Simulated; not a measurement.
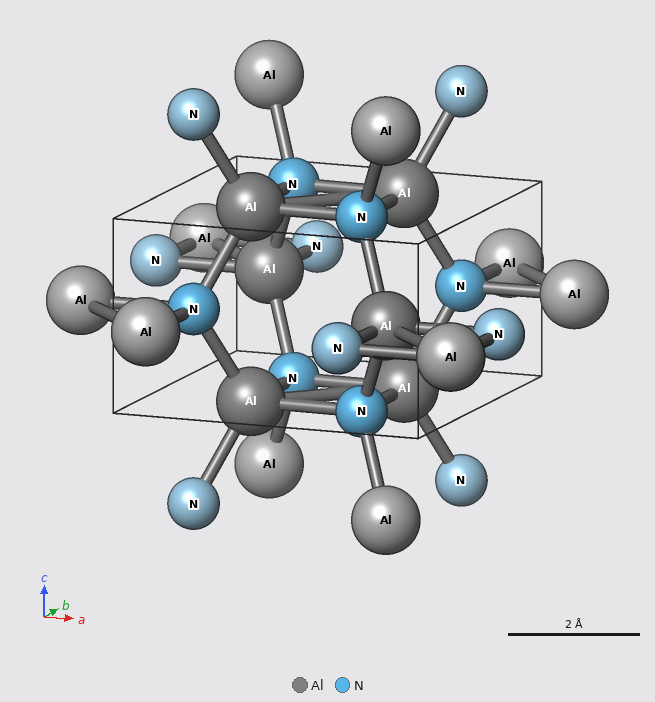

Fig. 1: The structure as given in the input (ball-and-stick view of the cell of the calculation, seen slightly off an axis; neighbours outside the cell are drawn fainter).

## Single-point calculation of AlN

System: AlN (8 atoms in the cell).
Method: DFT, r2SCAN, plane waves, PAW, no spin polarisation.

The structure was made by a generator, so it may or may not be a known phase.

### The input
```yaml
crystal:
  lattice:
    - [5.0556108825, 0.0, 0.0]
    - [0.0, 5.0556108825, 0.0]
    - [0.0, 0.0, 3.0524994238]
  atoms:
    - { symbol: Al, position: [0.6787607235, 0.6787607235, 0.0] }
    - { symbol: Al, position: [0.1787607235, 0.8212392765, 0.5] }
    - { symbol: Al, position: [0.8212392765, 0.1787607235, 0.5] }
    - { symbol: Al, position: [0.3212392765, 0.3212392765, 0.0] }
    - { symbol: "N", position: [0.8123978532, 0.8123978532, 0.5] }
    - { symbol: "N", position: [0.1876021468, 0.1876021468, 0.5] }
    - { symbol: "N", position: [0.6876021468, 0.3123978532, 0.0] }
    - { symbol: "N", position: [0.3123978532, 0.6876021468, 0.0] }
basis:
  ecutwfc: 420
  xc_grid: 2
kpoints:
  mp_grid: { grid: [4, 4, 8] }
hamiltonian:
  xc: r2scan
scf:
  occupations: { method: gaussian, width: 0.02 }
output:
  forces: true
  eigenvalues: true
  stress: true
```

Run on 4 threads of Arm Neoverse V2, 24 GiB of memory available, shared host.

Command:
```bash
dft run input.yaml --threads 4 --pin off --max-ram 8192MiB --backend cpu --events-out ev --progress --plain --runs-dir out
```

### The program's output
```
Warning: basis.ecutwfc = 420 eV is below the records' recommended 500 eV, and the density's cutoff is lower with it unless basis.ecutrho_ratio is high enough to keep the records' density cutoff: compare with a run at a higher cutoff
Engine: dft, aarch64-unknown-linux-gnu
Pseudopotentials: kind: paw
Pseudopotential: Al, paw, valence charge 3, recommended cutoff 500 eV (meta_gga), Al.paw
Pseudopotential: N, paw, valence charge 5, recommended cutoff 500 eV (meta_gga), N.paw
Functional definition: r2SCAN
  parameter k0 = 0.174
  parameter k1 = 0.065
  parameter a1 = 4.9479
  exchange = r2scan_x(k0 = k0, k1 = k1, a1 = a1)
  correlation = r2scan_c
Crystal: 8 atoms, lattice volume = 78.019 Å³
Basis set: ecut = 420 eV, 1519 PW (Γ), exchange–correlation on 72×72×48 points (8 copies of the dense FFT grid, shifted against one another)
Bands: 24, of which v1, the nominal top of the filled ones, is band 16 counted from 1 (15 counted from 0)
Symmetry: 16 space group operations
Space group: P42/mnm (ITA 136), of the structure as read, at distance tolerance 4.3e-5 Å
k-points: 30 of 128
Non-local potential: Al, projectors of the file, l = 0: 2, l = 1: 2, l = 2: 1
Non-local potential: N, projectors of the file, l = 0: 2, l = 1: 2, l = 2: 1
PAW form: soft (Blöchl's): semilocal exchange-correlation on the pseudo side does not see the compensation charge
PAW frozen core: Al, regenerated for the run's functional (the file was generated under x = pbe(κ = 0.804, μ = 0.2195149727645171), c = pbe(β = 0.06672455060314922))
PAW frozen core: N, regenerated for the run's functional (the file was generated under x = pbe(κ = 0.804, μ = 0.2195149727645171), c = pbe(β = 0.06672455060314922))
PAW one-centre angular grid: Al, 302 points (default); XC on 160 Gauss nodes
PAW one-centre angular grid: N, 302 points (default); XC on 160 Gauss nodes
Initial density: superposition of atomic densities (neutral atoms: chi_scale 0, normalization atom), corrected by the library's trained network
Initial wavefunctions: pseudopotential atomic-orbital guess
Functional: x = r2scan, c = r2scan; τ floored in thin density (d = 2e-4 eV/Å³)
SCF iter   1: F=—  HF=-3712.748653 eV  |F-HF|=—  |Δ(HF+E_count)|=         —  Δρ=6.65e-3  dr2=3.07e-2  dr2_τ=8.22e-1  ethr=1.77e-3  ⟨swp⟩=6.5  Hψ=4012  notcnv=0
preconditioner: auto → none  [insulator: Δε(μ)=5.106 eV  Ē_g=14.922 eV  σ=0.020 eV  W_gap=1.00  n_scr=10 (ndim 8)  ℏωp=23.8 eV  f_vac=0.000  D(μ)=0.00/eV (n_scr^D=0)  ε∞_Penn≈3.5]
SCF iter   2: F=—  HF=-3713.056249 eV  |F-HF|=—  |Δ(HF+E_count)|=   3.08e-1  Δρ=4.56e-3  dr2=7.07e-3  dr2_τ=5.68e-4  ethr=9.58e-5  ⟨swp⟩=3.0  Hψ=1738  notcnv=0  defer=91
SCF iter   3: F=—  HF=-3713.055918 eV  |F-HF|=—  |Δ(HF+E_count)|=   3.30e-4  Δρ=4.95e-4  dr2=1.24e-4  dr2_τ=9.07e-5  ethr=2.21e-5  ⟨swp⟩=3.0  Hψ=1136  notcnv=0  defer=61
automatic band count: iteration 3 solves 23 bands in place of 24: the levels show a gap, and the empty bands left out lie too high to hold charge; the band table lists the bands solved (type scf.n_extra_bands for more)
SCF iter   4: F=—  HF=-3713.055922 eV  |F-HF|=—  |Δ(HF+E_count)|=   4.05e-6  Δρ=1.25e-4  dr2=1.13e-5  dr2_τ=5.75e-7  ethr=3.87e-7  ⟨swp⟩=2.1  Hψ=1070  notcnv=0  defer=61
SCF iter   5: F=—  HF=-3713.055921 eV  |F-HF|=—  |Δ(HF+E_count)|=   1.33e-6  Δρ=7.07e-5  dr2=4.29e-6  dr2_τ=3.15e-7  ethr=3.53e-8  ⟨swp⟩=2.0  Hψ=1108  notcnv=0  defer=61
SCF iter   6: F=—  HF=-3713.055921 eV  |F-HF|=—  |Δ(HF+E_count)|=   2.32e-7  Δρ=3.62e-5  dr2=1.12e-6  dr2_τ=1.60e-8  ethr=1.34e-8  ⟨swp⟩=2.0  Hψ=1011  notcnv=0  defer=61
SCF iter   7: F=-3713.055921 eV  HF=-3713.055921 eV  |F-HF|=5.19e-8  |Δ(HF+E_count)|=   1.63e-7  Δρ=1.05e-5  dr2=9.43e-8  dr2_τ=1.55e-9  ethr=3.13e-10  ⟨swp⟩=7.6  Hψ=3144  notcnv=0
SCF 1 converged in 7 iterations: F = -3713.055921 eV  dr2 = 9.43e-8
  greatest PAW one-centre occupation: 0.803 electrons in one spin orbital (limit 2), on the N atom at site 5 (counted from 0), in its partial waves of l = 0
```

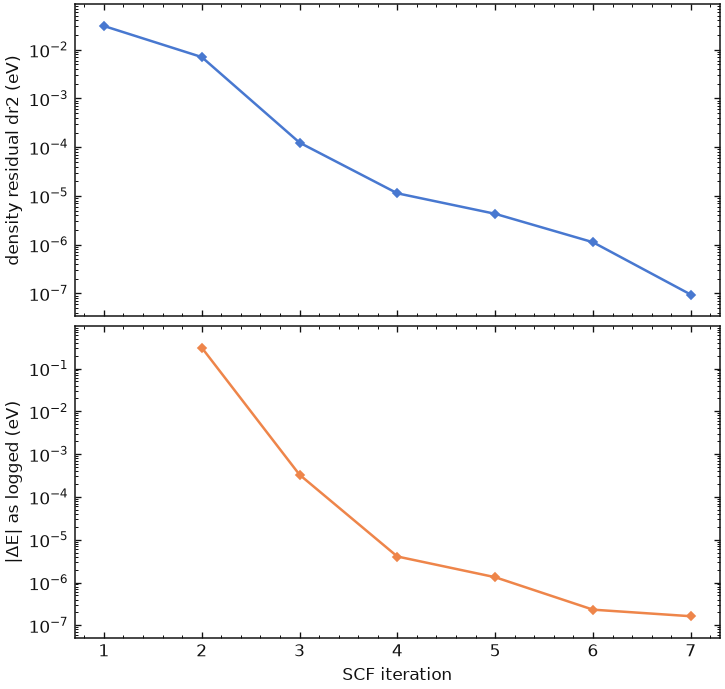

Fig. 2: Convergence of the self-consistent field: density residual dr2 and size of the energy change against the SCF iteration. The residual falls at every step.

```
SCF converged after 7 iterations
Free energy (F): -3713.055921 eV
Harris-Foulkes:  -3713.055921 eV  (|F-HF|=5.19e-8)
Internal energy: -3713.055921 eV  (E = F + TS)
E sigma→0 (E₀):  -3713.055921 eV
Fermi energy:    10.204044 eV
--- Per-component energies (eV) ---
  E_band       = 59.742895
  E_kinetic    = 661.442849
  E_local      = -911.902520  (includes V_loc(G=0)·N_el)
  E_nonlocal   = 221.295865
  E_hartree    = 322.248533
  E_xc         = -400.864080
  E_vxc        = -484.000025  (∫ρ·V_xc dr)
  E_paw        = -2412.895988  (= ΣΔE_a)
  E_vpaw       = -97.429136  (= ΣTr[D̂ρ^β])
  E_aug_tail   = 0.000394  (compensation charges beyond the density's cutoff)
  E_vtau       = 25.848265  (kinetic-family band-sum trace: ∫τ·v_τ [+ j·A + Jᵃ·Aᵃ] dr)
  E_ewald      = -1192.022283
  E_core_change = -0.358691  (= ΣΔE_core)
  E_smearing   = -0.000000  (= −TS)
  E_closure    = 0.000000  (closes the sum)
  Σ components = -3713.055921   (vs F -3713.055921, Δ=0.00e0)
--- Forces (eV/Å), atoms counted from 1 ---
  atom   1  Al    -0.04701794    -0.04701794     0.00000000
  atom   2  Al    -0.04701794     0.04701794     0.00000000
  atom   3  Al     0.04701794    -0.04701794     0.00000000
  atom   4  Al     0.04701794     0.04701794     0.00000000
  atom   5  N      0.02442645     0.02442645     0.00000000
  atom   6  N     -0.02442645    -0.02442645     0.00000000
  atom   7  N     -0.02442645     0.02442645     0.00000000
  atom   8  N      0.02442645    -0.02442645     0.00000000
  max |Σ_I F_I| component: 2.08e-17 eV/Å
--- Stress (GPa, compression-positive) ---
       24.621973       0.000000       0.000000
        0.000000      24.621973       0.000000
        0.000000       0.000000      23.647532
  P = ⅓ Tr σ = 24.2972 GPa (242.972 kbar)
--- Band table (eV; the first three rows and the last of 30) ---
  k-point 0: bands = ["-8.9741", "-6.6415", "-6.6415", "-6.2816", "1.2440", "2.0547", "3.6411", "3.6411", "4.6956", "5.0108", "6.4395", "6.4395", "6.8479", "7.5385", "7.5385", "7.6274", "12.7807", "14.5042", "15.0727", "16.1805", "16.1805", "18.3370", "19.5467"]
  k-point 1: bands = ["-8.8171", "-6.5467", "-6.5467", "-6.2698", "1.3729", "2.2451", "3.7869", "3.7869", "4.4764", "4.5958", "5.8951", "5.8951", "6.2429", "7.4606", "7.4606", "7.4608", "13.2415", "14.9617", "15.3100", "16.8930", "16.8930", "18.1896", "18.8250"]
  k-point 2: bands = ["-8.3718", "-6.3030", "-6.3030", "-6.2974", "1.6645", "2.8039", "3.5831", "4.0452", "4.1004", "4.1004", "4.8888", "4.8888", "5.2628", "6.9100", "7.1726", "7.1726", "13.7661", "15.1897", "16.5929", "17.1916", "17.7648", "18.3243", "18.3243"]
  k-point 29: bands = ["-6.7933", "-6.7933", "-6.0854", "-6.0854", "1.2511", "1.2511", "1.8738", "1.8738", "5.1997", "5.1997", "6.1020", "6.1020", "6.2348", "6.2348", "6.5619", "6.5619", "13.7944", "13.7944", "14.6923", "14.6923", "17.0635", "17.0635", "19.0258"]
```

### Summary

- outcome: converged
- space group (tolerance 0.01 Å): P4₂/mnm (136)
- electrons treated: 32
- free energy: −3713.0559 eV
- Fermi energy: 10.204 eV
- gap on the k-point mesh: 5.15 eV
- pressure: 24.30 GPa
- largest force (length of the vector): 0.066 eV/Å
- wall time: 1.8 s (CPU time 6.4 s)
- peak memory: 0.39 GiB

### Remarks

Settings chosen away from the usual ones: basis.xc_grid set to 2; hamiltonian.xc set to r2scan (from pbe). These settings are looser than, or depart from, a standard set-up, so the numbers are not reference values for this system. The program warns: the cutoff is below the recommended one.
